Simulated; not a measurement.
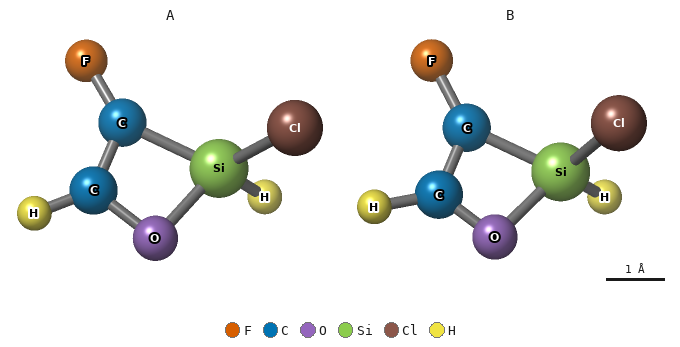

Two geometries of C$_{2}$H$_{2}$ClFOSi (coarse preliminary run), drawn at one scale. One is the start of a relaxation, the other its converged end. The picture is a ball-and-stick view, seen at a tilt.

All numbers below come from RKS PBE-D4/def2-SVP. (force threshold 0.03 eV/Å; at most 200 steps)

Q: Which one is relaxed?

A: Structure A is the relaxed one. The start comes from a force field. The energy falls by 21.9 kcal/mol in 7 geometry steps. The largest force component goes from 7.1 to 0.019 eV/Å. The atom that moves furthest after the best rigid fit is the Cl atom (0.30 Å). Largest moves by element: Cl 0.30 Å, H 0.17 Å, C 0.12 Å, Si 0.12 Å, F 0.11 Å, O 0.09 Å. Among the contacts that change: C–O 1.240 → 1.403 Å, C–Si 1.801 → 1.862 Å, C–H 1.154 → 1.103 Å, H–Si 1.442 → 1.493 Å. Bond angles that change, for instance: C–Si–Cl 109.1° → 120.8°, Cl–Si–H 118.6° → 108.3°, O–C–H 127.4° → 117.9°. Cost: 9 s on 4 threads of AMD EPYC 7B13, with other jobs on the host.
